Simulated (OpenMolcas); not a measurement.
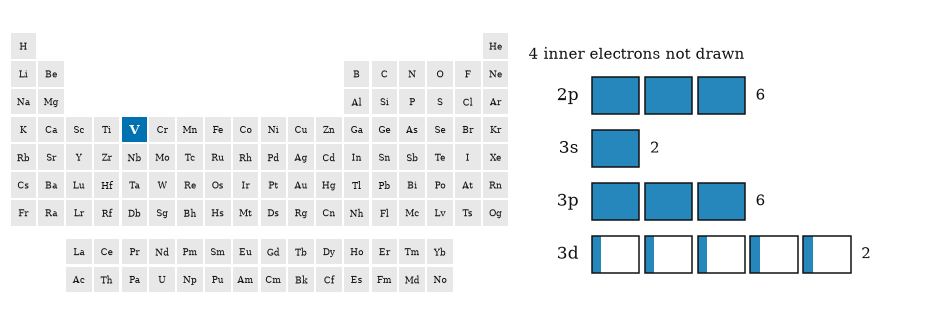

**Figure 1.** Left, the place of vanadium in the periodic table; right, the outer shells of the leading configuration of the lowest level: a box for each of the 2l + 1 orbitals, shaded by the share of the shell that is filled, with the electron count at the right.

**Multiconfigurational calculation for V³⁺ complex**

System: V³⁺ with 4 ligands (O; tetrahedron, 1.96 Å), neutralised by 4 outer point charges of +1.2 e, whose field is part of the energies.
Method: state-averaged SS-CASPT2, IPEA shift 0.5, imaginary shift 0.1 hartree, closed shells 3s 3p of the metal and the valence shells of the ligands correlated, active space 2 electrons in the shell 3d, basis ANO-RCC-VDZP on the metal and ANO-RCC-VDZP on the ligands, DKH2 scalar Hamiltonian, spin-orbit coupling by RASSI with atomic mean-field integrals (OpenMolcas).

Input:
```
&GATEWAY
Coord
5

V 0.0 0.0 0.0
O 1.131607 1.131607 1.131607
O 1.131607 -1.131607 -1.131607
O -1.131607 1.131607 -1.131607
O -1.131607 -1.131607 1.131607
Basis=V.ANO-RCC-VDZP,O.ANO-RCC-VDZP
Group=NoSym
NoMove
AngMom=0.0 0.0 0.0
AMFI
RICD
XField
4 Angstrom 0
2.979128 2.979128 2.979128 1.250000
2.979128 -2.979128 -2.979128 1.250000
-2.979128 2.979128 -2.979128 1.250000
-2.979128 -2.979128 2.979128 1.250000
&SEWARD
&RASSCF
FileOrb=start.orb
Symmetry=1
Spin=3
nActEl=2 0 0
Inactive=29
Ras2=5
CIRoot=10 10 1
SDav=10
CIMx=300
Iter=150 100
PrWF=0.3
OrbListing=Nothing
MaxOrb=0
LevShft=1.0
>>> COPY $Project.JobIph JOB001
&RASSCF
FileOrb=start.orb
Symmetry=1
Spin=1
nActEl=2 0 0
Inactive=29
Ras2=5
CIRoot=15 15 1
SDav=15
CIMx=300
Iter=150 100
PrWF=0.3
OrbListing=Nothing
MaxOrb=0
LevShft=1.0
>>> COPY $Project.JobIph JOB002
&RASSI
NrOfJobIphs=2 10 15
1 2 3 4 5 6 7 8 9 10
1 2 3 4 5 6 7 8 9 10 11 12 13 14 15
IphNames
JOB001
JOB002
EJob
SpinOrbit
DIPRint=1.0
SOCoupling=1000.0
Subsets=2
Property=9
'ANGMOM' 1 'ANGMOM' 2 'ANGMOM' 3 'MLTPL  1' 1 'MLTPL  1' 2 'MLTPL  1' 3
'AMFI' 1 'AMFI' 2 'AMFI' 3
SOProperty=3
'ANGMOM' 1 'ANGMOM' 2 'ANGMOM' 3
>>> COPY JOB001 $Project.JobIph
&CASPT2
Multistate=10 1 2 3 4 5 6 7 8 9 10
NoMult
Frozen=9
IPEA=0.5
Imaginary=0.1
MaxIter=60
WThr=0.0 0.3 0.05
PrWF=0.5
NoMix
>>> COPY JOB002 $Project.JobIph
&CASPT2
Multistate=15 1 2 3 4 5 6 7 8 9 10 11 12 13 14 15
NoMult
Frozen=9
IPEA=0.5
Imaginary=0.1
MaxIter=60
WThr=0.0 0.3 0.05
PrWF=0.5
NoMix
```

The file start.orb holds starting orbitals from an earlier step. A driver script formed the levels outside the program, from RASSI's spin-orbit matrix and the CASPT2 energies (for multi-state variants, the effective Hamiltonian), averaged over the components of each term or state. The log and the time are those of the CASPT2 step.

Run as:
```bash
OMP_NUM_THREADS=1 MOLCAS_MEM=2457 MOLCAS_PROJECT=a pymolcas a.inp > a.log  # once for each step of the input, in one work folder
```

Output (extracts):
```
--- CASPT2 ---
Orbital specifications:
      -----------------------

      Symmetry species                           1
                                                 a
      Frozen orbitals                            9
      Inactive orbitals                         20
      Active orbitals                            5
      Secondary orbitals                        56
      Deleted orbitals                           0
      Number of basis functions                 90
Type of calculation                        SS-CASPT2
      Fock operator                              state-specific
      IPEA shift                                 0.50
      Real shift                                 0.00
      Imaginary shift                            0.10
      The input orbitals will be transformed to quasi-canonical
Reference energy:       -1248.9242855938
      E2 (Non-variational):      -1.2294031212
      Shift correction:          -0.0017035245
      E2 (Variational):          -1.2311066457
      Total energy:           -1250.1553922396
      Residual norm:              0.0000001421
      Reference weight:           0.71241
      Contributions to the CASPT2 correlation energy
      Active & Virtual Only:         -0.0038232028
      One Inactive Excited:          -0.1027790476
      Two Inactive Excited:          -1.1228008708
Reference energy:       -1248.8981505000
      E2 (Non-variational):      -1.2319530934
      Shift correction:          -0.0017498589
      E2 (Variational):          -1.2337029522
      Total energy:           -1250.1318534522
      Residual norm:              0.0000008873
      Reference weight:           0.71022
      Contributions to the CASPT2 correlation energy
      Active & Virtual Only:         -0.0046502956
      One Inactive Excited:          -0.1063871942
      Two Inactive Excited:          -1.1209156035
::    CASPT2 Root  1     Total energy:  -1250.15539224
::    CASPT2 Root  2     Total energy:  -1250.13185345
::    CASPT2 Root  3     Total energy:  -1250.13194830
::    CASPT2 Root  4     Total energy:  -1250.13104042
::    CASPT2 Root  5     Total energy:  -1250.10967820
::    CASPT2 Root  6     Total energy:  -1250.11082325
::    CASPT2 Root  7     Total energy:  -1250.11042053
::    CASPT2 Root  8     Total energy:  -1250.07178072
::    CASPT2 Root  9     Total energy:  -1250.07244618
::    CASPT2 Root 10     Total energy:  -1250.07159277
--- CASPT2 ---
Orbital specifications:
      -----------------------

      Symmetry species                           1
                                                 a
      Frozen orbitals                            9
      Inactive orbitals                         20
      Active orbitals                            5
      Secondary orbitals                        56
      Deleted orbitals                           0
      Number of basis functions                 90
Type of calculation                        SS-CASPT2
      Fock operator                              state-specific
      IPEA shift                                 0.50
      Real shift                                 0.00
      Imaginary shift                            0.10
      The input orbitals will be transformed to quasi-canonical
Reference energy:       -1248.8600913663
      E2 (Non-variational):      -1.2468178097
      Shift correction:          -0.0017514426
      E2 (Variational):          -1.2485692523
      Total energy:           -1250.1086606186
      Residual norm:              0.0000009942
      Reference weight:           0.70847
      Contributions to the CASPT2 correlation energy
      Active & Virtual Only:         -0.0087789543
      One Inactive Excited:          -0.1070211138
      Two Inactive Excited:          -1.1310177416
Reference energy:       -1248.8600913663
      E2 (Non-variational):      -1.2468599303
      Shift correction:          -0.0017496767
      E2 (Variational):          -1.2486096070
      Total energy:           -1250.1087009733
      Residual norm:              0.0000002238
      Reference weight:           0.70852
      Contributions to the CASPT2 correlation energy
      Active & Virtual Only:         -0.0087789764
      One Inactive Excited:          -0.1070239434
      Two Inactive Excited:          -1.1310570105
::    CASPT2 Root  1     Total energy:  -1250.10866062
::    CASPT2 Root  2     Total energy:  -1250.10870097
::    CASPT2 Root  3     Total energy:  -1250.08822363
::    CASPT2 Root  4     Total energy:  -1250.08794180
::    CASPT2 Root  5     Total energy:  -1250.08803795
::    CASPT2 Root  6     Total energy:  -1250.07378820
::    CASPT2 Root  7     Total energy:  -1250.06611546
::    CASPT2 Root  8     Total energy:  -1250.06523825
::    CASPT2 Root  9     Total energy:  -1250.06638551
::    CASPT2 Root 10     Total energy:  -1250.04757407
::    CASPT2 Root 11     Total energy:  -1250.04727047
::    CASPT2 Root 12     Total energy:  -1250.04428370
::    CASPT2 Root 13     Total energy:  -1250.04429497
::    CASPT2 Root 14     Total energy:  -1250.04392297
::    CASPT2 Root 15     Total energy:  -1249.96327467
```

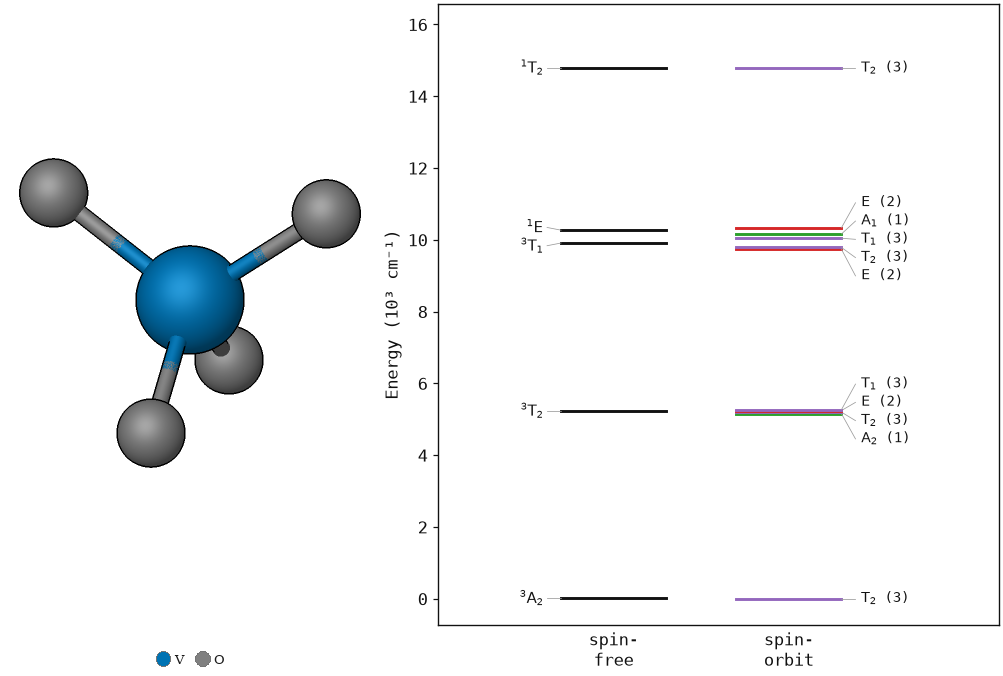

**Figure 2.** V³⁺ (3d²) with 4 ligands, O²⁻, at 1.96 Å (arrangement: tetrahedron, Td), neutralised by outer point charges of +1.2 e, and its levels. Labels give the representation in O, Td, D4 or D3 as the site allows (double group for half-integer spin) where it could be assigned and, in brackets, the degeneracy; spin-free states, where drawn, share the zero of the spin-orbit levels. The ground level is T₂, 3-fold degenerate, 100 % from states of spin multiplicity 3. The next level lies at 5,150 cm⁻¹ (A₂). The lowest spin-free state is ³A₂; of the same spin there follow at 5,220 cm⁻¹ (³T₂) and 9,890 cm⁻¹ (³T₁) above it.

Results in brief:

- outcome: converged; degenerate states are split by up to 252 cm⁻¹
- energy of the lowest spin-free term: −1250.15539 hartree
- energy of the lowest spin-orbit level: −1250.15547 hartree
- CASPT2 correlation energy: −1.2311 hartree
- largest spread among components of a term: 251.8 cm⁻¹
- lowest reference weight: 0.698
- hardware: 1 thread of Arm Neoverse V1, 24 GiB of memory available, shared host
- wall time: 55 s
- peak memory: 0.18 GiB

Remarks:

The components of ¹T1, which symmetry makes degenerate, are split by 252 cm⁻¹ in CASPT2, and those of 6 more by over 50 cm⁻¹. This is an artefact; the levels of such states rest on averages and are uncertain by about as much. Caveats: bare point charges leave oxide and sulfide ligands too diffuse, field too small; distances are set from ionic radii, not optimised.
